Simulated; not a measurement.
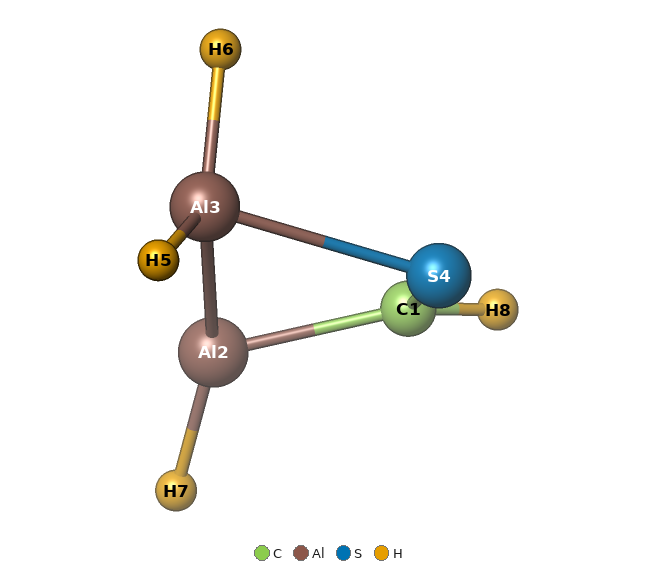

Atoms fade into the background with distance from the viewer. The computed structure is the end point of a PBE-D4/def2-SVP optimisation. No frequency run is at hand to confirm it as a minimum.

Q: What is the conformation of the ring C1–Al2–Al3–S4?

A: It is puckered (butterfly). The Cremer–Pople amplitude Q is 0.40 Å.

Q: Give the torsion angles round the ring, beginning with the bond from its second to its third atom.

A: −17°, 21°, −26°, 25°.

Cost: the calculation behind this (8 atoms in its input) took 39 s on 2 threads of Intel Xeon Platinum 8259CL. The host was shared with other jobs. The program was a development build.
